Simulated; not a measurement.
**BaY (built on the sites of a database entry of CaIn): from the cell to its phonons**

Wanted: phonon frequencies of BaY (built on the sites of a database entry of CaIn) and what follows from them.

Method: DFT RPBE, scalar-relativistic, plane waves, PAW.

The structure was built from a prototype and need not be the compound's stable phase.

### 1. The starting structure

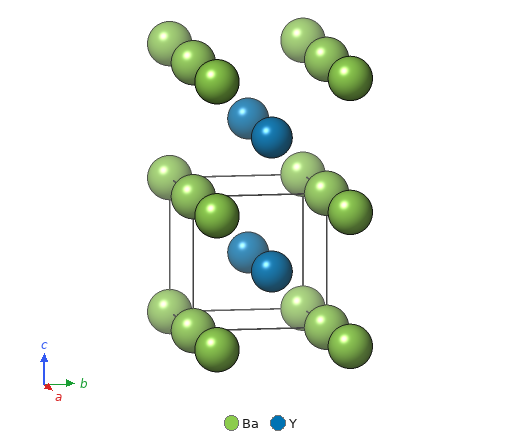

The starting structure, seen slightly off an axis (barium green, yttrium blue). 2×1×2 cells are drawn. Some periodic images of atoms are drawn too.

### 2. Relaxation

The cell and atoms are relaxed, since residual forces and stress would shift the frequencies.

The input, input.yaml:

```yaml
crystal:
  lattice:
    - [4.63602, 0.0, 0.0]
    - [0.0, 4.63602, 0.0]
    - [0.0, 0.0, 4.63602]
  atoms:
    - { symbol: Ba, position: [0.0, 0.0, 0.0] }
    - { symbol: "Y", position: [0.5, 0.5, 0.5] }
kpoints:
  mp_grid: { grid: [8, 8, 8] }
hamiltonian:
  xc: rpbe
scf:
  occupations: { method: gaussian, width: 0.1 }
output:
  forces: true
  stress: true
  eigenvalues: true
relax:
  adjacent_minimum: "off"
  f_tol: 0.005
  max_steps: 80
  cell: { stress_tol: 0.05 }
```

On the command line:

```bash
> dft run input.yaml --threads 4 --pin off --max-ram 7168MiB --backend cpu --events-out ev --progress --plain --runs-dir out
```

Numbers of over 12 decimals in the logs are rounded to 6 here.

What it wrote:

```text
Engine: dft, aarch64-unknown-linux-gnu
Pseudopotentials: kind: paw
Pseudopotential: Ba, paw, valence charge 10, recommended cutoff 420 eV (normal), Ba.paw
Pseudopotential: Y, paw, valence charge 11, recommended cutoff 420 eV (normal), Y.paw
Functional definition: RPBE
  parameter kappa = 0.804
  parameter beta = 0.066725
  exchange = rpbe_x(kappa = kappa, mu = beta*pi^2/3)
  correlation = pbe_c(beta = beta)
Crystal: 2 atoms, lattice volume = 99.641 Å³
Basis set: ecut = 420 eV, 1935 PW (Γ), exchange–correlation on 64×64×64 points (8 copies of the dense FFT grid, shifted against one another)
Bands: 15, of which v1, the nominal top of the filled ones, is band 11 counted from 1 (10 counted from 0)
Symmetry: 48 space group operations
Space group: Pm-3m (ITA 221), of the structure as read, at distance tolerance 4.6e-5 Å
k-points: 35 of 512
Non-local potential: Ba, projectors of the file, l = 0: 3, l = 1: 2, l = 2: 2, l = 3: 2
Non-local potential: Y, projectors of the file, l = 0: 3, l = 1: 2, l = 2: 2, l = 3: 1
PAW form: soft (Blöchl's): semilocal exchange-correlation on the pseudo side does not see the compensation charge
PAW frozen core: Ba, regenerated for the run's functional, and the local potential with it (the file was generated under x = pbe(κ = 0.804, μ = 0.219515), c = pbe(β = 0.066725))
PAW frozen core: Y, regenerated for the run's functional, and the local potential with it (the file was generated under x = pbe(κ = 0.804, μ = 0.219515), c = pbe(β = 0.066725))
PAW one-centre angular grid: Ba, 194 points (default); XC on 64 Gauss nodes
PAW one-centre angular grid: Y, 590 points (default); XC on 64 Gauss nodes
Initial density: superposition of atomic densities (neutral atoms: chi_scale 0, normalization atom), corrected by the library's trained network
Initial wavefunctions: pseudopotential atomic-orbital guess
Functional: x = rpbe, c = pbe(β = 0.066725)
SCF iter   1: F=—  HF=-9813.938861 eV  |F-HF|=—  |Δ(HF+E_count)|=         —  Δρ=3.65e-3  dr2=2.36e-2  ethr=1.77e-3  ⟨swp⟩=6.6  Hψ=3140  notcnv=0
preconditioner: auto → Kerker (q_TF=auto, 2.105 Å⁻¹)  [metal: Δε(μ)=0.074 eV  Ē_g=2.061 eV  σ=0.100 eV  W_gap=0.36  n_scr=18 (ndim 8)  ℏωp=8.3 eV  f_vac=0.000  D(μ)=4.53/eV (n_scr^D=32)]
SCF iter   2: F=—  HF=-9813.937057 eV  |F-HF|=—  |Δ(HF+E_count)|=   1.80e-3  Δρ=2.25e-3  dr2=7.19e-3  ethr=1.12e-4  ⟨swp⟩=1.5  Hψ=895  notcnv=0
SCF iter   3: F=—  HF=-9813.937860 eV  |F-HF|=—  |Δ(HF+E_count)|=   8.04e-4  Δρ=5.88e-4  dr2=4.52e-4  ethr=3.43e-5  ⟨swp⟩=2.8  Hψ=797  notcnv=0
SCF iter   4: F=—  HF=-9813.937989 eV  |F-HF|=—  |Δ(HF+E_count)|=   1.29e-4  Δρ=1.13e-4  dr2=1.91e-5  ethr=2.15e-6  ⟨swp⟩=2.3  Hψ=738  notcnv=0
SCF iter   5: F=—  HF=-9813.937982 eV  |F-HF|=—  |Δ(HF+E_count)|=   7.54e-6  Δρ=2.05e-5  dr2=5.06e-7  ethr=9.12e-8  ⟨swp⟩=2.0  Hψ=620  notcnv=0
SCF iter   6: F=-9813.937982 eV  HF=-9813.937982 eV  |F-HF|=1.13e-8  |Δ(HF+E_count)|=   2.74e-7  Δρ=4.41e-6  dr2=2.21e-8  ethr=4.76e-10  ⟨swp⟩=7.2  Hψ=2952  notcnv=0
SCF 1 converged in 6 iterations: F = -9813.937982 eV  dr2 = 2.21e-8
  greatest PAW one-centre occupation: 0.994 electrons in one spin orbital (limit 2), on the Y atom at site 1 (counted from 0), in its partial waves of l = 0
relax step   1: F+E_penalty+E_count = -9813.93798217 eV  Δ(F+E_penalty+E_count) = +0.000e0 eV  max|allowed force component| = 1.230e-28 eV/Å  Δτ_max = 0.0000 Å  P = -1.278 GPa  Ω = 99.641 Å³  (6 SCF iters, dr2 threshold 1.00e-7 eV, accepted)
Crystal: 2 atoms, lattice volume = 96.033 Å³
Basis set: ecut = 420 eV, 1863 PW (Γ), exchange–correlation on 64×64×64 points (8 copies of the dense FFT grid, shifted against one another)
Initial density: handed on by an earlier stage of this run
Initial wavefunctions: those handed on with the density
iter 1 solved again at ethr=4.45e-6 eV; its pass at ethr=3.10e-3 eV (dr2=9.34e-4 eV) is discarded
SCF iter   1: F=—  HF=-9813.961330 eV  |F-HF|=—  |Δ(HF+E_count)|=         —  Δρ=6.90e-4  dr2=8.42e-4  ethr=4.45e-6  ⟨swp⟩=2.2  Hψ=3782  notcnv=0
preconditioner: auto → Kerker (q_TF=auto, 2.118 Å⁻¹)  [metal: Δε(μ)=0.069 eV  Ē_g=2.089 eV  σ=0.100 eV  W_gap=0.36  n_scr=18 (ndim 8)  ℏωp=8.5 eV  f_vac=0.000  D(μ)=4.20/eV (n_scr^D=32)]
SCF iter   2: F=—  HF=-9813.961252 eV  |F-HF|=—  |Δ(HF+E_count)|=   7.79e-5  Δρ=4.02e-4  dr2=2.61e-4  ethr=4.01e-6  ⟨swp⟩=1.7  Hψ=559  notcnv=0
SCF iter   3: F=—  HF=-9813.961261 eV  |F-HF|=—  |Δ(HF+E_count)|=   8.84e-6  Δρ=8.52e-5  dr2=7.55e-6  ethr=1.24e-6  ⟨swp⟩=2.4  Hψ=718  notcnv=0
SCF iter   4: F=—  HF=-9813.961264 eV  |F-HF|=—  |Δ(HF+E_count)|=   3.16e-6  Δρ=1.70e-5  dr2=3.75e-7  ethr=3.59e-8  ⟨swp⟩=3.0  Hψ=932  notcnv=0
SCF iter   5: F=-9813.961264 eV  HF=-9813.961264 eV  |F-HF|=5.79e-9  |Δ(HF+E_count)|=   1.87e-7  Δρ=2.58e-6  dr2=6.35e-9  ethr=9.52e-10  ⟨swp⟩=6.2  Hψ=2707  notcnv=0
SCF 2 converged in 5 iterations: F = -9813.961264 eV  dr2 = 6.35e-9
relax step   2: F+E_penalty+E_count = -9813.96126409 eV  Δ(F+E_penalty+E_count) = -2.328e-2 eV  max|allowed force component| = 8.053e-31 eV/Å  Δτ_max = 0.0000 Å  P = -0.772 GPa  Ω = 96.033 Å³  energy of the carried Pulay correction = +4.456e-5 eV  (5 SCF iters, dr2 threshold 2.00e-7 eV, accepted)
Crystal: 2 atoms, lattice volume = 91.011 Å³
Basis set: ecut = 420 eV, 1791 PW (Γ), exchange–correlation on 64×64×64 points (8 copies of the dense FFT grid, shifted against one another)
iter 1 solved again at ethr=7.22e-6 eV; its pass at ethr=3.10e-3 eV (dr2=1.52e-3 eV) is discarded
SCF iter   1: F=—  HF=-9813.972549 eV  |F-HF|=—  |Δ(HF+E_count)|=         —  Δρ=1.02e-3  dr2=1.40e-3  ethr=7.22e-6  ⟨swp⟩=2.0  Hψ=3977  notcnv=0
preconditioner: auto → Kerker (q_TF=auto, 2.137 Å⁻¹)  [metal: Δε(μ)=0.066 eV  Ē_g=2.157 eV  σ=0.100 eV  W_gap=0.34  n_scr=18 (ndim 8)  ℏωp=8.7 eV  f_vac=0.000  D(μ)=3.77/eV (n_scr^D=26)]
SCF iter   2: F=—  HF=-9813.972436 eV  |F-HF|=—  |Δ(HF+E_count)|=   1.13e-4  Δρ=5.95e-4  dr2=4.56e-4  ethr=6.66e-6  ⟨swp⟩=1.6  Hψ=551  notcnv=0
SCF iter   3: F=—  HF=-9813.972450 eV  |F-HF|=—  |Δ(HF+E_count)|=   1.31e-5  Δρ=1.06e-4  dr2=1.07e-5  ethr=2.17e-6  ⟨swp⟩=2.9  Hψ=871  notcnv=0
SCF iter   4: F=—  HF=-9813.972467 eV  |F-HF|=—  |Δ(HF+E_count)|=   1.79e-5  Δρ=2.42e-5  dr2=7.51e-7  ethr=5.10e-8  ⟨swp⟩=3.0  Hψ=916  notcnv=0
SCF iter   5: F=-9813.972468 eV  HF=-9813.972468 eV  |F-HF|=9.74e-9  |Δ(HF+E_count)|=   3.88e-7  Δρ=3.97e-6  dr2=1.49e-8  ethr=9.52e-10  ⟨swp⟩=6.6  Hψ=2831  notcnv=0
SCF 3 converged in 5 iterations: F = -9813.972468 eV  dr2 = 1.49e-8
relax step   3: F+E_penalty+E_count = -9813.97246784 eV  Δ(F+E_penalty+E_count) = -1.120e-2 eV  max|allowed force component| = 2.123e-29 eV/Å  Δτ_max = 0.0000 Å  P = +0.096 GPa  Ω = 91.011 Å³  energy of the carried Pulay correction = +1.094e-4 eV  (5 SCF iters, dr2 threshold 2.00e-7 eV, accepted)
[...]
relax step   4: F+E_penalty+E_count = -9813.97260835 eV  Δ(F+E_penalty+E_count) = -1.405e-4 eV  max|allowed force component| = 9.861e-31 eV/Å  Δτ_max = 0.0000 Å  P = -0.006 GPa  Ω = 91.539 Å³  energy of the carried Pulay correction = +1.024e-4 eV  (4 SCF iters, dr2 threshold 2.29e-8 eV, accepted)
Initial wavefunctions: pseudopotential atomic-orbital guess (no wavefunctions were taken with the density)
iter 1 solved again at ethr=1.26e-7 eV; its pass at ethr=3.10e-3 eV (dr2=2.65e-5 eV) is discarded
SCF iter   1: F=—  HF=-9813.972503 eV  |F-HF|=—  |Δ(HF+E_count)|=         —  Δρ=2.25e-5  dr2=4.95e-8  ethr=1.26e-7  ⟨swp⟩=3.0  Hψ=4809  notcnv=0
SCF iter   2: F=—  HF=-9813.972511 eV  |F-HF|=—  |Δ(HF+E_count)|=   7.57e-6  Δρ=1.19e-5  dr2=1.54e-8  ethr=2.36e-10  ⟨swp⟩=2.1  Hψ=901  notcnv=0
SCF iter   3: F=—  HF=-9813.972511 eV  |F-HF|=—  |Δ(HF+E_count)|=   7.29e-8  Δρ=6.29e-7  dr2=4.54e-10  ethr=7.31e-11  ⟨swp⟩=2.0  Hψ=861  notcnv=0
SCF iter   4: F=—  HF=-9813.972511 eV  |F-HF|=—  |Δ(HF+E_count)|=  9.82e-11  Δρ=2.75e-7  dr2=8.72e-11  ethr=2.16e-12  ⟨swp⟩=2.1  Hψ=689  notcnv=0
SCF iter   5: F=-9813.972511 eV  HF=-9813.972511 eV  |F-HF|=0.00e0  |Δ(HF+E_count)|=  4.73e-11  Δρ=5.54e-8  dr2=1.73e-12  ethr=1.00e-12  ⟨swp⟩=6.1  Hψ=2474  notcnv=0
SCF 5 converged in 5 iterations: F = -9813.972511 eV  dr2 = 1.73e-12
relax step   5: F+E_penalty+E_count = -9813.97251074 eV  Δ(F+E_penalty+E_count) = +9.761e-5 eV  max|allowed force component| = 2.087e-30 eV/Å  Δτ_max = 0.0000 Å  P = -0.006 GPa  Ω = 91.539 Å³  stress off target by 5.78e-3 GPa  SCF on the basis re-selected at this cell (its energy is not comparable with the rows above)  (5 SCF iters)
basis re-selected at this cell: Δ(F+E_penalty+E_count) = +9.761e-5 eV, ΔP = -0.000 GPa vs the last step (what re-selecting the basis moved, of the pressure what is left beyond the Pulay correction that the steps carried, after the strain that the cell walked since its last selection, with what the two solves' SCF thresholds leave and, on support functions, any second-order correction that the steps lacked; it is no m [...]
SCF converged after 5 iterations
Free energy (F): -9813.972511 eV
Harris-Foulkes:  -9813.972511 eV  (|F-HF|=0.00e0)
Internal energy: -9813.953306 eV  (E = F + TS)
E sigma→0 (E₀):  -9813.962909 eV
Entropy (-TS):   -0.019204 eV (-9.602 meV/atom)
Fermi energy:    7.488512 eV
--- Per-component energies (eV) ---
  E_band       = -213.640050
  E_kinetic    = 469.502774
  E_local      = -1028.560187  (includes V_loc(G=0)·N_el)
  E_nonlocal   = 105.964287
  E_hartree    = 329.152849
  E_xc         = -339.709748
  E_vxc        = -331.323052  (∫ρ·V_xc dr)
  E_paw        = -8066.604727  (= ΣΔE_a)
  E_vpaw       = -87.529567  (= ΣTr[D̂ρ^β])
  E_aug_tail   = 0.000002  (compensation charges beyond the density's cutoff)
  E_ewald      = -1283.576696
  E_core_change = -0.121860  (= ΣΔE_core)
  E_smearing   = -0.019204  (= −TS)
  E_closure    = 0.000000  (closes the sum)
  Σ components = -9813.972511   (vs F -9813.972511, Δ=0.00e0)
--- Forces (eV/Å), atoms counted from 1 ---
  atom   1  Ba     0.00000000    -0.00000000    -0.00000000
  atom   2  Y      0.00000000     0.00000000    -0.00000000
  max |Σ_I F_I| component: 4.24e-30 eV/Å
--- Stress (GPa, compression-positive) ---
       -0.005780       0.000000       0.000000
        0.000000      -0.005780       0.000000
       -0.000000       0.000000      -0.005780
  P = ⅓ Tr σ = -0.0058 GPa (-0.058 kbar)
--- Band table (eV; the first three rows and the last of 35) ---
  k-point 0: bands = [... 7 lower, -5.6933, 3.9303, 6.5486, 6.5486, 9.0105, 9.0105, 9.0105, 10.8322]
  k-point 1: bands = [... 7 lower, -5.6911, 4.1089, 6.6396, 6.6580, 8.9665, 8.9665, 9.0656, 10.5048]
  k-point 2: bands = [... 7 lower, -5.6858, 4.6090, 6.8543, 6.9054, 8.8864, 8.8864, 9.2145, 9.7845]
  k-point 34: bands = [... 7 lower, -5.8992, 7.3648, 7.3648, 7.3648, 8.0727, 8.0727, 8.0727, 9.9539]
--- Relaxed structure (4 steps of the walk, 4 accepted, 1 SCFs on fresh bases) ---
  F+E_penalty+E_count = -9813.97251074 eV   max|allowed force component| = 2.087e-30 eV/Å   (the final SCF, on the basis selected at the relaxed cell)
  cell:  # Å, volume = 91.5391 Å³
    - [4.506807, 0, 0]
    - [0, 4.506807, 0]
    - [0, 0, 4.506807]
  atoms:
    - { symbol: Ba, position: [0, 0, 0] }
    - { symbol: Y, position: [0.5, 0.5, 0.5] }
```

Wall time 4.5 s (4 threads of Arm Neoverse V1, shared host); peak memory 0.43 GiB.

Relaxation path:

```csv
step,energy less that of the first step (eV),largest force component (eV/Å),pressure (GPa),volume (Å³)
1,0.0000,0.0000,-1.28,99.64
2,-0.0233,0.0000,-0.77,96.03
3,-0.0345,0.0000,0.10,91.01
4,-0.0346,0.0000,-0.01,91.54
5*,-0.0345,0.0000,-0.01,91.54
```

Relaxation steps marked * repeat the geometry before them on a plane-wave basis chosen anew for their cell, so energy and pressure can jump there.

Forces are held to the 48 operations that the run works with; a distortion that breaks them can't arise in this run.

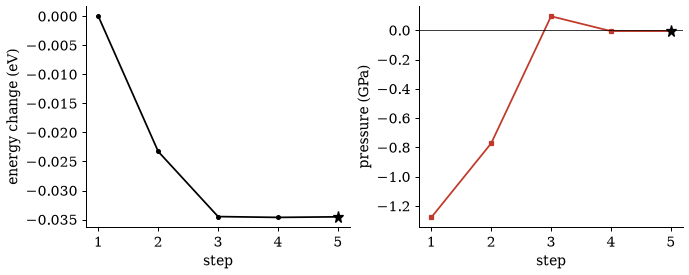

Energy and pressure along the relaxation. Stars mark steps on a basis chosen anew.

```csv
"conventional cell, symmetrised",before,after,change
a (Å),4.636,4.507,-2.8 %
b (Å),4.636,4.507,-2.8 %
c (Å),4.636,4.507,-2.8 %
volume (Å³/atom),49.82,45.77,-8.1 %
```

The relaxed structure:

```cif
data_structure
_symmetry_space_group_name_H-M 'P 1'
_symmetry_Int_Tables_number 1
_cell_length_a 4.5068
_cell_length_b 4.5068
_cell_length_c 4.5068
_cell_angle_alpha 90.000
_cell_angle_beta 90.000
_cell_angle_gamma 90.000
_cell_volume 91.54
loop_
_atom_site_label
_atom_site_type_symbol
_atom_site_fract_x
_atom_site_fract_y
_atom_site_fract_z
_atom_site_occupancy
Ba1 Ba 0.00000 0.00000 0.00000 1
Y2 Y 0.50000 0.50000 0.50000 1
```

This step gave:

| Item | Value |
| --- | --- |
| pressure | -0.005780 GPa |
| volume per atom | 45.77 Å³ |
| gap on the k-mesh | 0 eV |

In this step the volume went from 49.82 to 45.77 Å³/atom.

### 3. Bringing the structure to rest

The relaxation is repeated from its end on the same settings, as a check that it has come to rest.

input.yaml, the sections that differ from step 2:

```yaml
crystal:
  lattice:
    - [4.5068065823, 0.0, 0.0]
    - [0.0, 4.5068065823, 0.0]
    - [0.0, 0.0, 4.5068065823]
  atoms:
    - { symbol: Ba, position: [0.0, 0.0, 0.0] }
    - { symbol: "Y", position: [0.5, 0.5, 0.5] }
output:
  forces: true
  stress: true
  eigenvalues: true
  write_density: true
  write_potential: true
  elf: true
  volumetric_format: npy
# kpoints, hamiltonian, scf, relax: as in step 2
```

What it wrote:

```text
[...]
Crystal: 2 atoms, lattice volume = 91.539 Å³
Basis set: ecut = 420 eV, 1791 PW (Γ), exchange–correlation on 64×64×64 points (8 copies of the dense FFT grid, shifted against one another)
Bands: 15, of which v1, the nominal top of the filled ones, is band 11 counted from 1 (10 counted from 0)
Symmetry: 48 space group operations
[...]
k-points: 35 of 512
[...]
k-point 34: bands = [... 7 lower, -5.8992, 7.3648, 7.3648, 7.3648, 8.0727, 8.0727, 8.0727, 9.9539]
--- Relaxed structure (1 steps of the walk, 1 accepted, 1 SCFs on fresh bases) ---
[...]
cell:  # Å, volume = 91.5391 Å³
    - [4.5068065823, 0.0, 0.0]
    - [0.0, 4.5068065823, 0.0]
    - [0.0, 0.0, 4.5068065823]
  atoms:
    - { symbol: Ba, position: [0.0, 0.0, 0.0] }
    - { symbol: Y, position: [0.5, 0.5, 0.5] }
[key lines of the parts left out:]
SCF converged after 5 iterations
Free energy (F): -9813.972511 eV
Fermi energy:    7.488512 eV
P = ⅓ Tr σ = -0.0058 GPa (-0.058 kbar)
```

Elapsed: 2.6 s, on 4 threads; peak memory 0.4 GiB; 7.9 s of CPU time.

Little changed from the start: no atom moved by 0.005 Å and no cell edge by 0.1 %.

In this step the volume went from 45.77 to 45.77 Å³/atom.

### 4. Tight relaxation

Phonons need a cell at rest on their own settings, so the relaxation is repeated with tight tolerances on forces and stress on the k mesh and occupations of the first response run.

input.yaml, the sections that differ from step 3:

```yaml
scf:
  occupations: { method: methfessel_paxton, width: 0.15 }
output:
  forces: true
  stress: true
  eigenvalues: true
relax:
  adjacent_minimum: "off"
  f_tol: 0.001
  max_steps: 60
  cell: { stress_tol: 0.01 }
# crystal, kpoints, hamiltonian: as in step 3
```

What it wrote:

```text
[...]
Crystal: 2 atoms, lattice volume = 91.539 Å³
Basis set: ecut = 420 eV, 1791 PW (Γ), exchange–correlation on 64×64×64 points (8 copies of the dense FFT grid, shifted against one another)
Bands: 15, of which v1, the nominal top of the filled ones, is band 11 counted from 1 (10 counted from 0)
Symmetry: 48 space group operations
[...]
k-points: 35 of 512
[...]
k-point 34: bands = [... 7 lower, -5.8872, 7.3760, 7.3760, 7.3760, 8.0860, 8.0860, 8.0860, 9.9710]
--- Relaxed structure (3 steps of the walk, 3 accepted, 1 SCFs on fresh bases) ---
[...]
cell:  # Å, volume = 91.4275 Å³
    - [4.504974, 0, 0.0]
    - [0, 4.504974, 0]
    - [0.0, 0, 4.504974]
  atoms:
    - { symbol: Ba, position: [0, 0, 0] }
    - { symbol: Y, position: [0.500000, 0.500000, 0.500000] }
[key lines of the parts left out:]
SCF converged after 6 iterations
Free energy (F): -9813.962498 eV
Fermi energy:    7.498116 eV
P = ⅓ Tr σ = -0.0001 GPa (-0.001 kbar)
```

It took 3.5 s on 4 threads; peak memory 0.42 GiB.

Little changed from the start: no atom moved by 0.005 Å and no cell edge by 0.1 %.

Numbers from this step:

```yaml
pressure: -1.16e-4 GPa
volume_per_atom: 45.71 Å³
```

The forces vanish by symmetry and the pressure is 0.000 GPa, within the tolerances set. The cell now holds 45.71 Å³/atom.

(Part 1 of 2 ends here.)

[Logs are printed without paths, hosts, clocks, repeated set-up lines and the standing remarks that a program may print on its own settings, such as how far it seeks lower states.]

[Hosts, paths, dates, database ids (printed as entryN), source tags and the programs' standing remarks are cut or masked in the printed files.]
